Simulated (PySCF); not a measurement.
# Run report: C₃H₉FSi₂, spin–spin coupling calculation

- system: C₃H₉FSi₂
- method: PW91/pcSseg-0 indirect spin-spin coupling, non-relativistic, gas phase (PySCF 2.14.0)

Some settings of this run were made unusual or wrong on purpose. The geometry comes from this level: GFN2-xTB, altered. Figures and captions count atoms from 1; the log counts them from 0 in places.

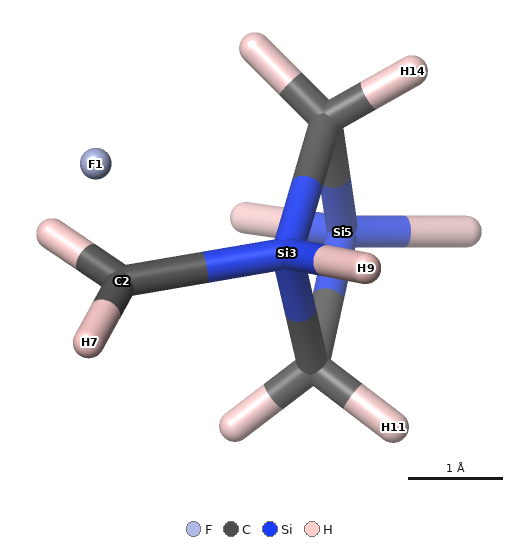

**Figure 1.** The structure as given in the input (stick view, seen at a tilt; atoms are numbered from 1 in the order of the input). Sticks are drawn by distance; a stretched bond gets none, so the picture shows separate pieces.

## What the run reported

- outcome: converged
- total energy: −797.237770 hartree
- HOMO: −6.45 eV
- LUMO: −2.62 eV
- dipole moment: 2.14 D
- hardware: 1 CPU thread, shared host
- wall time: 11 s
- peak memory: 0.69 GiB

## Diagnosis

Some settings of this run were drawn to be unusual or wrong. It converged; results that depend on the unusual settings are not reference values.

## Input file
```
{"job": {"kind": "j", "xc": "PW91", "basis": "pcSseg-0", "scf": {"max_cycle": 80}}, "charge": 0, "multiplicity": 1}
F      2.758176     1.403115     0.602273
C      1.979939    -0.120374     0.054020
Si     0.439571     0.599420    -0.581621
C     -0.486102    -1.027807    -0.998013
Si    -1.777315    -0.727703     0.392779
C     -0.908994     0.953279     0.733496
H      2.848609    -0.219593    -0.536944
H      2.099911    -0.416344     1.058522
H      0.612661     1.579025    -1.658003
H      0.096618    -1.939761    -0.899946
H     -0.913739    -1.041986    -1.996026
H     -1.692325    -1.685980     1.497209
H     -3.162652    -0.612838    -0.066713
H     -1.527232     1.815923     0.501271
H     -0.551133     1.098039     1.749265
```

The first line tells a small driver script what to run in PySCF; the rest is the geometry in Å.

Run as:
```bash
OMP_NUM_THREADS=1 python <driver script> task.json out
```

## Output
```
final grid: 117432 points
cycle   1  E = -797.0723726075  dE =  1.943e-01  |g| = 8.478e-01  |ddm| = 3.997e+00
cycle   2  E = -795.7850988382  dE =  1.287e+00  |g| = 2.495e+00  |ddm| = 4.837e+00
cycle   3  E = -797.1381320077  dE = -1.353e+00  |g| = 6.134e-01  |ddm| = 4.348e+00
cycle   4  E = -797.2316551973  dE = -9.352e-02  |g| = 1.669e-01  |ddm| = 8.713e-01
cycle   5  E = -797.2369341194  dE = -5.279e-03  |g| = 5.703e-02  |ddm| = 1.973e-01
cycle   6  E = -797.2376677460  dE = -7.336e-04  |g| = 2.103e-02  |ddm| = 5.710e-02
cycle   7  E = -797.2377587019  dE = -9.096e-05  |g| = 6.911e-03  |ddm| = 2.333e-02
cycle   8  E = -797.2377688809  dE = -1.018e-05  |g| = 1.860e-03  |ddm| = 8.923e-03
cycle   9  E = -797.2377698325  dE = -9.515e-07  |g| = 4.043e-04  |ddm| = 3.023e-03
cycle  10  E = -797.2377698882  dE = -5.568e-08  |g| = 9.548e-05  |ddm| = 7.686e-04
cycle  11  E = -797.2377698903  dE = -2.094e-09  |g| = 1.026e-05  |ddm| = 1.448e-04
cycle  12  E = -797.2377698903  dE = -3.229e-11  |g| = 2.696e-06  |ddm| = 2.598e-05
converged SCF energy = -797.2377698903

Indirect spin-spin couplings (Hz)
  i      j    bonds     total        FC       PSO       DSO        SD
  0 F    1 C    1    372.590    34.802   215.783     0.558   121.447
  0 F    2 Si   2    -14.180   -18.777     0.819    -0.097     3.875
  0 F    3 C    3     26.549    26.540    -4.789    -0.208     5.007
  0 F    4 Si   4      1.420     1.709    -1.167     0.122     0.756
  0 F    5 C    3      2.727     3.411    -0.379     0.013    -0.318
  0 F    6 H    2     31.721     9.892    31.100     0.759   -10.030
  0 F    7 H    2     31.692     9.115    31.813     0.807   -10.042
  0 F    8 H    3     12.675    12.795     0.635     0.102    -0.857
  0 F    9 H    4      0.831    -2.329     2.996    -0.645     0.808
  0 F   10 H    4      3.207     2.921     0.828    -0.996     0.453
  0 F   11 H    5      0.367     0.016     1.160    -0.433    -0.375
  0 F   12 H    5      0.164     0.198     0.982    -0.850    -0.166
  0 F   14 H    4     -0.477    -0.630     0.011     0.450    -0.308
  1 C    2 Si   1   -109.421  -111.338     3.116    -0.114    -1.084
  1 C    3 C    2      9.732     9.617     0.071     0.044         -
  1 C    4 Si   3     -1.973    -1.945    -0.050     0.015     0.007
  1 C    5 C    2      0.074     0.221    -0.136    -0.011         -
  1 C    6 H    1    166.510   166.873    -1.251     0.887         -
  1 C    7 H    1    165.621   166.017    -1.308     0.912         -
  1 C    8 H    2      3.413     3.790    -0.131    -0.246         -
  1 C    9 H    3      4.936     4.550     0.063     0.322         -
  1 C   10 H    3      4.370     4.481     0.125    -0.236         -
  1 C   11 H    4      0.630     0.645    -0.007    -0.008         -
  1 C   13 H    3      3.672     3.967     0.050    -0.345         -
  1 C   14 H    3      3.723     3.753    -0.101     0.071         -
  2 Si   3 C    1    -48.132   -45.857    -0.432    -0.117    -1.726
  2 Si   4 Si   2    -28.002   -27.889    -0.240     0.013     0.113
  2 Si   5 C    1    -69.949   -69.065     0.465    -0.118    -1.232
  2 Si   6 H    2     -3.226    -3.709     0.415     0.143    -0.075
  2 Si   7 H    2     -2.486    -2.893     0.340     0.134    -0.067
  2 Si   8 H    1   -316.767  -317.544     0.967    -0.426     0.237
  2 Si   9 H    2      6.241     6.212    -0.023     0.068    -0.015
  2 Si  10 H    2      9.673    10.188    -0.210     0.047    -0.352
  2 Si  11 H    3     -2.609    -2.981     0.125     0.189     0.058
  2 Si  12 H    3     -5.428    -5.808     0.119     0.216     0.045
  2 Si  13 H    2     10.588    10.720    -0.024     0.042    -0.151
  2 Si  14 H    2     11.771    12.212    -0.245     0.053    -0.249
  3 C    4 Si   1    -53.434   -51.988     0.086    -0.101    -1.432
  3 C    5 C    2     12.878    12.810     0.036     0.032         -
  3 C    6 H    3     -0.084    -0.067     0.079    -0.096         -
  3 C    7 H    3     -0.153    -0.172     0.063    -0.043         -
  3 C    8 H    2      1.002     1.076     0.149    -0.223         -
  3 C    9 H    1    135.674   132.728     1.953     0.994         -
  3 C   10 H    1    126.871   123.878     2.019     0.974         -
  3 C   11 H    2      1.397     1.450     0.136    -0.189         -
  3 C   12 H    2      1.198     1.264     0.142    -0.209         -
  3 C   13 H    3      0.631     0.808     0.068    -0.245         -
  3 C   14 H    3      6.235     6.469     0.066    -0.300         -
  4 Si   5 C    1    -54.773   -53.069    -0.085    -0.100    -1.519
  4 Si   6 H    4      0.882     0.712    -0.061     0.212     0.019
  4 Si   8 H    3     -6.568    -6.940     0.072     0.252     0.048
  4 Si   9 H    2      9.935    10.188    -0.125     0.096    -0.224
  4 Si  10 H    2     10.476    10.728    -0.146     0.094    -0.201
  4 Si  11 H    1   -263.140  -263.767     0.684    -0.319     0.261
  4 Si  12 H    1   -266.421  -267.083     0.720    -0.312     0.254
  4 Si  13 H    2     10.147    10.420    -0.176     0.091    -0.189
  4 Si  14 H    2      9.886    10.201    -0.181     0.099    -0.234
  5 C    6 H    3      4.942     5.220     0.095    -0.373         -
  5 C    7 H    3      1.224     1.163    -0.023     0.083         -
  5 C    8 H    2      6.622     6.741     0.099    -0.218         -
  5 C    9 H    3      4.333     4.575     0.059    -0.301         -
  5 C   10 H    3      1.902     2.086     0.065    -0.248         -
  5 C   11 H    2      1.638     1.688     0.146    -0.196         -
  5 C   12 H    2      1.658     1.719     0.143    -0.204         -
  5 C   13 H    1    132.252   129.354     1.933     0.965         -
  5 C   14 H    1    133.375   130.536     1.870     0.969         -
  6 H    7 H    2     -9.490    -7.906     1.002    -2.586         -
  6 H    8 H    3      0.074     0.307     0.040    -0.273         -
  6 H    9 H    4      0.166    -0.054    -0.014     0.234         -
  6 H   10 H    4     -0.528    -0.037     0.275    -0.765         -
  6 H   11 H    5     -0.500     0.023     0.250    -0.773         -
  6 H   12 H    5     -1.036    -0.145     0.316    -1.208         -
  6 H   14 H    4     -0.874    -0.044     0.384    -1.214         -
  7 H    8 H    3      5.600     7.334     0.499    -2.232         -
  7 H    9 H    4      0.299    -0.034    -0.058     0.391         -
  7 H   10 H    4     -1.003    -0.107     0.506    -1.402         -
  7 H   11 H    5      0.350    -0.010    -0.146     0.506         -
  7 H   12 H    5     -0.894    -0.030     0.230    -1.095         -
  7 H   13 H    4     -0.822    -0.095     0.373    -1.100         -
  7 H   14 H    4      0.631    -0.111    -0.362     1.105         -
  8 H    9 H    3      0.788     2.020     0.392    -1.624         -
  8 H   10 H    3      4.121     4.083    -0.028     0.065         -
  8 H   11 H    4     -0.601     0.742     0.314    -1.657         -
  8 H   12 H    4      0.747     1.419     0.158    -0.829         -
  8 H   13 H    3      2.165     2.124    -0.040     0.081         -
  8 H   14 H    3     -0.022     1.183     0.382    -1.588         -
  9 H   10 H    2    -13.457   -12.882     1.098    -1.672         -
  9 H   11 H    3      3.982     3.904    -0.061     0.139         -
  9 H   12 H    3      1.171     2.441     0.385    -1.656         -
  9 H   13 H    4     -2.123    -0.845     0.594    -1.872         -
  9 H   14 H    4      1.031     1.826     0.380    -1.175         -
 10 H   11 H    3      1.674     3.065     0.418    -1.808         -
 10 H   12 H    3      4.442     4.393    -0.052     0.100         -
 10 H   13 H    4      0.472     1.037     0.260    -0.824         -
 10 H   14 H    4     -2.266    -0.997     0.600    -1.869         -
 11 H   12 H    2      0.878     2.525     0.201    -1.849         -
 11 H   13 H    3      1.756     3.148     0.425    -1.817         -
 11 H   14 H    3      3.946     3.878    -0.035     0.103         -
 12 H   13 H    3      4.452     4.374    -0.050     0.127         -
 12 H   14 H    3      1.250     2.496     0.397    -1.642         -
 13 H   14 H    2    -13.603   -13.005     1.085    -1.683         -
```

Hardware: one thread of Arm Neoverse V1. The machine was shared with other jobs.
